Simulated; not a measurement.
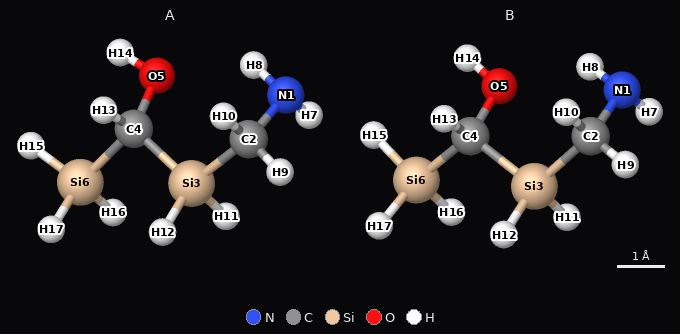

Two geometries of C₂H₁₁NOSi₂, drawn at one scale. One is the start of a relaxation, the other its converged end. Style: ball-and-stick. Shown at a tilt.

Theory: RKS PBE0-D4/6-31G*. Set-up: no spin polarisation; force threshold 0.015 eV/Å; at most 40 steps.

Which of the two is the end point?

Structure B is the relaxed one. The run was meant to prepare an end point of a later path (inversion) calculation, from a guessed geometry; whether the relaxed structure still is that end point isn't judged here. The atom that moves furthest after the best rigid fit is H17 (0.33 Å). Largest moves by element: H 0.33 Å, O 0.25 Å, C 0.18 Å, N 0.15 Å, Si 0.15 Å. Among the contacts that change: Si3–C4 1.835 → 1.904 Å, N1–H8 1.072 → 1.018 Å, C4–Si6 1.947 → 1.897 Å, N1–H7 0.981 → 1.017 Å. Among the angles between lasting bonds that change: Si3–C4–Si6 101.7° → 112.8°, Si3–C4–O5 116.6° → 107.1°, Si3–C4–H13 115.1° → 106.3°. The energy falls by 0.496 eV in 7 accepted moves (8 points after the start). The largest force component goes from 3.3 to 0.011 eV/Å. The line search rejected the trial step at point 3 of the run, counted from 0. Cost: 40 s on 2 threads of Intel(R) Xeon(R) Platinum 8375C CPU @ 2.90GHz (Ice Lake) (shared host), peak memory 0.34 GiB.
